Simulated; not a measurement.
**Molecular dynamics, with input and output: Si2H5ClO (part 1 of 2)**

Si2H5ClO, computed with RKS r2SCAN-D4/def2-SVP.

It belongs to a series of runs on one base structure; here: dynamics from the last frame of an earlier run.

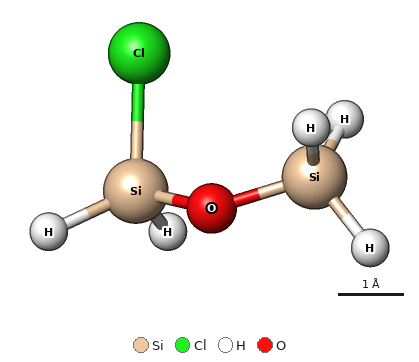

The input geometry (ball-and-stick view, seen at a tilt).

**Input**
```yaml
crystal:
  periodic: [false, false, false]
  atoms:
    - { symbol: Si, position_ang: [0.317368, -0.096083, 0.112387] }
    - { symbol: Cl, position_ang: [-0.48237, 0.616335, 1.954515] }
    - { symbol: H, position_ang: [1.657465, -0.88179, 0.327714] }
    - { symbol: H, position_ang: [0.464063, 0.96409, -1.013592] }
    - { symbol: O, position_ang: [-0.83475, -1.204555, -0.273732] }
    - { symbol: Si, position_ang: [-1.534955, -2.496911, 0.527203] }
    - { symbol: H, position_ang: [-1.078988, -2.684264, 1.87186] }
    - { symbol: H, position_ang: [-2.976403, -2.081604, 0.578088] }
    - { symbol: H, position_ang: [-1.703469, -3.660272, -0.357484] }
basis:
  gaussian: { orbitals: def2-SVP }
hamiltonian:
  xc: r2scan
  dispersion: d4
md:
  timestep: 0.5
  n_steps: 100
  ensemble: nve
  temperature: 400.0
  initial_velocities: maxwell_boltzmann
  seed: 798431
```

Run as:
```bash
dft run input.yaml --threads 2 --pin off --max-ram 3072MiB --backend cpu --events-out ev --progress --plain --runs-dir out
```

**The program's output**
```
Engine: dft, aarch64-unknown-linux-gnu
Functional definition: r2SCAN
  parameter k0 = 0.174
  parameter k1 = 0.065
  parameter a1 = 4.9479
  exchange = r2scan_x(k0 = k0, k1 = k1, a1 = a1)
  correlation = r2scan_c
1020 factors; their error is unknown
mean field evaluation 1: about -30391.0504 eV, gradient 4.9e1 eV
mean field evaluation 2: about -30371.4922 eV, gradient 1.1e2 eV
mean field evaluation 4: about -30395.3791 eV, gradient 4.1e0 eV
mean field evaluation 8: about -30395.4229 eV, gradient 3.8e-2 eV
mean field evaluation 16: about -30395.3442 eV, gradient 4.4e-5 eV
mean field -30395.34418469 eV, -1117.0082960829 hartree, gradient 4.4e-5 eV, S^2 0.000000; 0 other end points of the search recorded, 0 dependent functions left out
the calculation of the forces begins
reference -30395.34419487 eV, -1117.0082964572 hartree; 29, 29 occupied and 64, 64 virtual orbitals, 1020 factors
md step     0: t =     0.00 fs  T =   400.0 K  F+E_penalty+E_count = -30395.39710432 eV  E_kin = 0.361928 eV  conserved = -30395.03517632 eV  (26 SCF iters)
these checks for a lower state are left out or cut short: starts, cluster_reference, orbital_swaps, neighbouring_geometries, increment
1020 factors; their error is unknown
mean field -30395.35997196 eV, -1117.0088762544 hartree, gradient 1.3e-5 eV, S^2 0.000000; 0 other end points of the search recorded, 0 dependent functions left out
the calculation of the forces begins
reference -30395.35998213 eV, -1117.0088766283 hartree; 29, 29 occupied and 64, 64 virtual orbitals, 1020 factors
md step     1: t =     0.50 fs  T =   417.2 K  F+E_penalty+E_count = -30395.41288237 eV  E_kin = 0.377492 eV  conserved = -30395.03539028 eV  (30 SCF iters)
[... from here on the SCF iterations and repeated set-up lines of each step are left out, up to the last step ...]
md step     2: t =     1.00 fs  T =   440.3 K  F+E_penalty+E_count = -30395.43407434 eV  E_kin = 0.398426 eV  conserved = -30395.03564801 eV  (30 SCF iters)
md step     3: t =     1.50 fs  T =   465.0 K  F+E_penalty+E_count = -30395.45662836 eV  E_kin = 0.420723 eV  conserved = -30395.03590576 eV  (30 SCF iters)
md step     4: t =     2.00 fs  T =   486.7 K  F+E_penalty+E_count = -30395.47648824 eV  E_kin = 0.440362 eV  conserved = -30395.03612602 eV  (30 SCF iters)
md step     5: t =     2.50 fs  T =   501.7 K  F+E_penalty+E_count = -30395.49019506 eV  E_kin = 0.453915 eV  conserved = -30395.03628007 eV  (30 SCF iters)
md step     6: t =     3.00 fs  T =   507.3 K  F+E_penalty+E_count = -30395.49535259 eV  E_kin = 0.459006 eV  conserved = -30395.03634654 eV  (30 SCF iters)
md step     7: t =     3.50 fs  T =   502.5 K  F+E_penalty+E_count = -30395.49097511 eV  E_kin = 0.454663 eV  conserved = -30395.03631237 eV  (30 SCF iters)
md step     8: t =     4.00 fs  T =   488.0 K  F+E_penalty+E_count = -30395.47771636 eV  E_kin = 0.441547 eV  conserved = -30395.03616893 eV  (29 SCF iters)
md step     9: t =     4.50 fs  T =   466.4 K  F+E_penalty+E_count = -30395.45796310 eV  E_kin = 0.422039 eV  conserved = -30395.03592430 eV  (29 SCF iters)
md step    10: t =     5.00 fs  T =   442.2 K  F+E_penalty+E_count = -30395.43567783 eV  E_kin = 0.400068 eV  conserved = -30395.03560962 eV  (29 SCF iters)
md step    11: t =     5.50 fs  T =   420.6 K  F+E_penalty+E_count = -30395.41588582 eV  E_kin = 0.380605 eV  conserved = -30395.03528108 eV  (29 SCF iters)
md step    12: t =     6.00 fs  T =   407.6 K  F+E_penalty+E_count = -30395.40378297 eV  E_kin = 0.368772 eV  conserved = -30395.03501090 eV  (30 SCF iters)
md step    13: t =     6.50 fs  T =   407.5 K  F+E_penalty+E_count = -30395.40360993 eV  E_kin = 0.368741 eV  conserved = -30395.03486857 eV  (29 SCF iters)
md step    14: t =     7.00 fs  T =   422.9 K  F+E_penalty+E_count = -30395.41758529 eV  E_kin = 0.382688 eV  conserved = -30395.03489714 eV  (30 SCF iters)
md step    15: t =     7.50 fs  T =   453.3 K  F+E_penalty+E_count = -30395.44525180 eV  E_kin = 0.410156 eV  conserved = -30395.03509585 eV  (29 SCF iters)
md step    16: t =     8.00 fs  T =   495.2 K  F+E_penalty+E_count = -30395.48348819 eV  E_kin = 0.448068 eV  conserved = -30395.03541977 eV  (29 SCF iters)
md step    17: t =     8.50 fs  T =   543.1 K  F+E_penalty+E_count = -30395.52719496 eV  E_kin = 0.491399 eV  conserved = -30395.03579632 eV  (26 SCF iters)
md step    18: t =     9.00 fs  T =   590.5 K  F+E_penalty+E_count = -30395.57041245 eV  E_kin = 0.534264 eV  conserved = -30395.03614846 eV  (29 SCF iters)
md step    19: t =     9.50 fs  T =   631.2 K  F+E_penalty+E_count = -30395.60751796 eV  E_kin = 0.571102 eV  conserved = -30395.03641586 eV  (29 SCF iters)
md step    20: t =    10.00 fs  T =   660.5 K  F+E_penalty+E_count = -30395.63419183 eV  E_kin = 0.597629 eV  conserved = -30395.03656319 eV  (29 SCF iters)
md step    21: t =    10.50 fs  T =   675.7 K  F+E_penalty+E_count = -30395.64799872 eV  E_kin = 0.611419 eV  conserved = -30395.03657945 eV  (29 SCF iters)
md step    22: t =    11.00 fs  T =   676.5 K  F+E_penalty+E_count = -30395.64858043 eV  E_kin = 0.612105 eV  conserved = -30395.03647547 eV  (29 SCF iters)
md step    23: t =    11.50 fs  T =   664.5 K  F+E_penalty+E_count = -30395.63753052 eV  E_kin = 0.601259 eV  conserved = -30395.03627169 eV  (29 SCF iters)
md step    24: t =    12.00 fs  T =   643.3 K  F+E_penalty+E_count = -30395.61805800 eV  E_kin = 0.582059 eV  conserved = -30395.03599939 eV  (29 SCF iters)
md step    25: t =    12.50 fs  T =   617.5 K  F+E_penalty+E_count = -30395.59446828 eV  E_kin = 0.558767 eV  conserved = -30395.03570137 eV  (29 SCF iters)
md step    26: t =    13.00 fs  T =   592.4 K  F+E_penalty+E_count = -30395.57147568 eV  E_kin = 0.536048 eV  conserved = -30395.03542805 eV  (31 SCF iters)
md step    27: t =    13.50 fs  T =   572.7 K  F+E_penalty+E_count = -30395.55340237 eV  E_kin = 0.518172 eV  conserved = -30395.03523009 eV  (30 SCF iters)
md step    28: t =    14.00 fs  T =   561.7 K  F+E_penalty+E_count = -30395.54338597 eV  E_kin = 0.508240 eV  conserved = -30395.03514575 eV  (30 SCF iters)
md step    29: t =    14.50 fs  T =   561.0 K  F+E_penalty+E_count = -30395.54277930 eV  E_kin = 0.507589 eV  conserved = -30395.03518985 eV  (30 SCF iters)
md step    30: t =    15.00 fs  T =   569.8 K  F+E_penalty+E_count = -30395.55091354 eV  E_kin = 0.515564 eV  conserved = -30395.03534929 eV  (29 SCF iters)
md step    31: t =    15.50 fs  T =   585.4 K  F+E_penalty+E_count = -30395.56529733 eV  E_kin = 0.529710 eV  conserved = -30395.03558764 eV  (29 SCF iters)
md step    32: t =    16.00 fs  T =   603.8 K  F+E_penalty+E_count = -30395.58217962 eV  E_kin = 0.546323 eV  conserved = -30395.03585649 eV  (29 SCF iters)
md step    33: t =    16.50 fs  T =   620.2 K  F+E_penalty+E_count = -30395.59730138 eV  E_kin = 0.561192 eV  conserved = -30395.03610913 eV  (29 SCF iters)
md step    34: t =    17.00 fs  T =   630.3 K  F+E_penalty+E_count = -30395.60664278 eV  E_kin = 0.570336 eV  conserved = -30395.03630667 eV  (29 SCF iters)
md step    35: t =    17.50 fs  T =   630.7 K  F+E_penalty+E_count = -30395.60704799 eV  E_kin = 0.570626 eV  conserved = -30395.03642167 eV  (27 SCF iters)
md step    36: t =    18.00 fs  T =   619.2 K  F+E_penalty+E_count = -30395.59667919 eV  E_kin = 0.560243 eV  conserved = -30395.03643664 eV  (29 SCF iters)
md step    37: t =    18.50 fs  T =   595.7 K  F+E_penalty+E_count = -30395.57531016 eV  E_kin = 0.538968 eV  conserved = -30395.03634215 eV  (30 SCF iters)
md step    38: t =    19.00 fs  T =   561.8 K  F+E_penalty+E_count = -30395.54446890 eV  E_kin = 0.508329 eV  conserved = -30395.03614029 eV  (29 SCF iters)
md step    39: t =    19.50 fs  T =   521.1 K  F+E_penalty+E_count = -30395.50737998 eV  E_kin = 0.471529 eV  conserved = -30395.03585145 eV  (30 SCF iters)
md step    40: t =    20.00 fs  T =   478.7 K  F+E_penalty+E_count = -30395.46861443 eV  E_kin = 0.433095 eV  conserved = -30395.03551983 eV  (30 SCF iters)
md step    41: t =    20.50 fs  T =   440.1 K  F+E_penalty+E_count = -30395.43338577 eV  E_kin = 0.398177 eV  conserved = -30395.03520833 eV  (30 SCF iters)
md step    42: t =    21.00 fs  T =   410.7 K  F+E_penalty+E_count = -30395.40656204 eV  E_kin = 0.371576 eV  conserved = -30395.03498579 eV  (29 SCF iters)
md step    43: t =    21.50 fs  T =   394.2 K  F+E_penalty+E_count = -30395.39160558 eV  E_kin = 0.356700 eV  conserved = -30395.03490571 eV  (29 SCF iters)
md step    44: t =    22.00 fs  T =   392.1 K  F+E_penalty+E_count = -30395.38975913 eV  E_kin = 0.354773 eV  conserved = -30395.03498640 eV  (30 SCF iters)
md step    45: t =    22.50 fs  T =   402.9 K  F+E_penalty+E_count = -30395.39976740 eV  E_kin = 0.364564 eV  conserved = -30395.03520300 eV  (30 SCF iters)
md step    46: t =    23.00 fs  T =   423.0 K  F+E_penalty+E_count = -30395.41824752 eV  E_kin = 0.382749 eV  conserved = -30395.03549877 eV  (30 SCF iters)
md step    47: t =    23.50 fs  T =   447.3 K  F+E_penalty+E_count = -30395.44056684 eV  E_kin = 0.404765 eV  conserved = -30395.03580212 eV  (30 SCF iters)
md step    48: t =    24.00 fs  T =   470.7 K  F+E_penalty+E_count = -30395.46193350 eV  E_kin = 0.425882 eV  conserved = -30395.03605151 eV  (29 SCF iters)
md step    49: t =    24.50 fs  T =   488.7 K  F+E_penalty+E_count = -30395.47836056 eV  E_kin = 0.442152 eV  conserved = -30395.03620861 eV  (29 SCF iters)
md step    50: t =    25.00 fs  T =   498.5 K  F+E_penalty+E_count = -30395.48728599 eV  E_kin = 0.451025 eV  conserved = -30395.03626054 eV  (29 SCF iters)
md step    51: t =    25.50 fs  T =   499.1 K  F+E_penalty+E_count = -30395.48779626 eV  E_kin = 0.451581 eV  conserved = -30395.03621504 eV  (29 SCF iters)
md step    52: t =    26.00 fs  T =   491.2 K  F+E_penalty+E_count = -30395.48053260 eV  E_kin = 0.444441 eV  conserved = -30395.03609160 eV  (29 SCF iters)
md step    53: t =    26.50 fs  T =   476.9 K  F+E_penalty+E_count = -30395.46740729 eV  E_kin = 0.431495 eV  conserved = -30395.03591207 eV  (29 SCF iters)
md step    54: t =    27.00 fs  T =   459.2 K  F+E_penalty+E_count = -30395.45124035 eV  E_kin = 0.415538 eV  conserved = -30395.03570194 eV  (26 SCF iters)
md step    55: t =    27.50 fs  T =   441.9 K  F+E_penalty+E_count = -30395.43534507 eV  E_kin = 0.399856 eV  conserved = -30395.03548953 eV  (30 SCF iters)
md step    56: t =    28.00 fs  T =   428.6 K  F+E_penalty+E_count = -30395.42307123 eV  E_kin = 0.387765 eV  conserved = -30395.03530580 eV  (30 SCF iters)
md step    57: t =    28.50 fs  T =   422.3 K  F+E_penalty+E_count = -30395.41730642 eV  E_kin = 0.382124 eV  conserved = -30395.03518279 eV  (30 SCF iters)
md step    58: t =    29.00 fs  T =   425.3 K  F+E_penalty+E_count = -30395.41996777 eV  E_kin = 0.384819 eV  conserved = -30395.03514831 eV  (30 SCF iters)
md step    59: t =    29.50 fs  T =   438.1 K  F+E_penalty+E_count = -30395.43157657 eV  E_kin = 0.396360 eV  conserved = -30395.03521689 eV  (29 SCF iters)
md step    60: t =    30.00 fs  T =   459.4 K  F+E_penalty+E_count = -30395.45104242 eV  E_kin = 0.415659 eV  conserved = -30395.03538360 eV  (30 SCF iters)
md step    61: t =    30.50 fs  T =   486.4 K  F+E_penalty+E_count = -30395.47574824 eV  E_kin = 0.440125 eV  conserved = -30395.03562341 eV  (30 SCF iters)
md step    62: t =    31.00 fs  T =   515.1 K  F+E_penalty+E_count = -30395.50194602 eV  E_kin = 0.466049 eV  conserved = -30395.03589719 eV  (31 SCF iters)
md step    63: t =    31.50 fs  T =   540.7 K  F+E_penalty+E_count = -30395.52537707 eV  E_kin = 0.489218 eV  conserved = -30395.03615890 eV  (31 SCF iters)
md step    64: t =    32.00 fs  T =   558.8 K  F+E_penalty+E_count = -30395.54199000 eV  E_kin = 0.505626 eV  conserved = -30395.03636404 eV  (30 SCF iters)
md step    65: t =    32.50 fs  T =   566.0 K  F+E_penalty+E_count = -30395.54863130 eV  E_kin = 0.512154 eV  conserved = -30395.03647774 eV  (30 SCF iters)
md step    66: t =    33.00 fs  T =   560.5 K  F+E_penalty+E_count = -30395.54360740 eV  E_kin = 0.507131 eV  conserved = -30395.03647677 eV  (30 SCF iters)
md step    67: t =    33.50 fs  T =   542.3 K  F+E_penalty+E_count = -30395.52706310 eV  E_kin = 0.490713 eV  conserved = -30395.03635017 eV  (30 SCF iters)
md step    68: t =    34.00 fs  T =   513.9 K  F+E_penalty+E_count = -30395.50112868 eV  E_kin = 0.465021 eV  conserved = -30395.03610734 eV  (30 SCF iters)
md step    69: t =    34.50 fs  T =   479.6 K  F+E_penalty+E_count = -30395.46973985 eV  E_kin = 0.433956 eV  conserved = -30395.03578344 eV  (30 SCF iters)
md step    70: t =    35.00 fs  T =   445.0 K  F+E_penalty+E_count = -30395.43806222 eV  E_kin = 0.402623 eV  conserved = -30395.03543922 eV  (30 SCF iters)
md step    71: t =    35.50 fs  T =   416.0 K  F+E_penalty+E_count = -30395.41153821 eV  E_kin = 0.376389 eV  conserved = -30395.03514938 eV  (30 SCF iters)
md step    72: t =    36.00 fs  T =   397.6 K  F+E_penalty+E_count = -30395.39472560 eV  E_kin = 0.359742 eV  conserved = -30395.03498311 eV  (26 SCF iters)
md step    73: t =    36.50 fs  T =   392.6 K  F+E_penalty+E_count = -30395.39023389 eV  E_kin = 0.355253 eV  conserved = -30395.03498115 eV  (30 SCF iters)
md step    74: t =    37.00 fs  T =   401.1 K  F+E_penalty+E_count = -30395.39810463 eV  E_kin = 0.362964 eV  conserved = -30395.03514035 eV  (30 SCF iters)
md step    75: t =    37.50 fs  T =   420.5 K  F+E_penalty+E_count = -30395.41585974 eV  E_kin = 0.380445 eV  conserved = -30395.03541519 eV  (30 SCF iters)
md step    76: t =    38.00 fs  T =   445.9 K  F+E_penalty+E_count = -30395.43919578 eV  E_kin = 0.403461 eV  conserved = -30395.03573515 eV  (31 SCF iters)
md step    77: t =    38.50 fs  T =   472.0 K  F+E_penalty+E_count = -30395.46306523 eV  E_kin = 0.427036 eV  conserved = -30395.03602933 eV  (29 SCF iters)
md step    78: t =    39.00 fs  T =   493.5 K  F+E_penalty+E_count = -30395.48278280 eV  E_kin = 0.446538 eV  conserved = -30395.03624526 eV  (30 SCF iters)
md step    79: t =    39.50 fs  T =   506.7 K  F+E_penalty+E_count = -30395.49486297 eV  E_kin = 0.458506 eV  conserved = -30395.03635687 eV  (30 SCF iters)
md step    80: t =    40.00 fs  T =   509.6 K  F+E_penalty+E_count = -30395.49745490 eV  E_kin = 0.461093 eV  conserved = -30395.03636240 eV  (29 SCF iters)
md step    81: t =    40.50 fs  T =   501.9 K  F+E_penalty+E_count = -30395.49040713 eV  E_kin = 0.454133 eV  conserved = -30395.03627456 eV  (30 SCF iters)
md step    82: t =    41.00 fs  T =   485.2 K  F+E_penalty+E_count = -30395.47509474 eV  E_kin = 0.438982 eV  conserved = -30395.03611225 eV  (30 SCF iters)
md step    83: t =    41.50 fs  T =   462.2 K  F+E_penalty+E_count = -30395.45413307 eV  E_kin = 0.418239 eV  conserved = -30395.03589395 eV  (31 SCF iters)
md step    84: t =    42.00 fs  T =   437.0 K  F+E_penalty+E_count = -30395.43105343 eV  E_kin = 0.395411 eV  conserved = -30395.03564269 eV  (30 SCF iters)
md step    85: t =    42.50 fs  T =   413.9 K  F+E_penalty+E_count = -30395.40991242 eV  E_kin = 0.374524 eV  conserved = -30395.03538886 eV  (30 SCF iters)
md step    86: t =    43.00 fs  T =   397.4 K  F+E_penalty+E_count = -30395.39478730 eV  E_kin = 0.359615 eV  conserved = -30395.03517202 eV  (30 SCF iters)
md step    87: t =    43.50 fs  T =   391.4 K  F+E_penalty+E_count = -30395.38913900 eV  E_kin = 0.354103 eV  conserved = -30395.03503591 eV  (30 SCF iters)
md step    88: t =    44.00 fs  T =   398.0 K  F+E_penalty+E_count = -30395.39511793 eV  E_kin = 0.360098 eV  conserved = -30395.03501943 eV  (30 SCF iters)
md step    89: t =    44.50 fs  T =   417.6 K  F+E_penalty+E_count = -30395.41297710 eV  E_kin = 0.377837 eV  conserved = -30395.03513967 eV  (30 SCF iters)
md step    90: t =    45.00 fs  T =   448.1 K  F+E_penalty+E_count = -30395.44081772 eV  E_kin = 0.405434 eV  conserved = -30395.03538373 eV  (27 SCF iters)
md step    91: t =    45.50 fs  T =   485.3 K  F+E_penalty+E_count = -30395.47480302 eV  E_kin = 0.439094 eV  conserved = -30395.03570881 eV  (30 SCF iters)
```

Time and hardware: the r2SCAN-D4/def2-SVP dynamics run behind this (9 atoms in its input) took 5.6 min of wall time on 2 threads of Arm Neoverse V1, with a peak memory of 0.14 GiB. The host was shared, so the time is rough. The program was a development build.
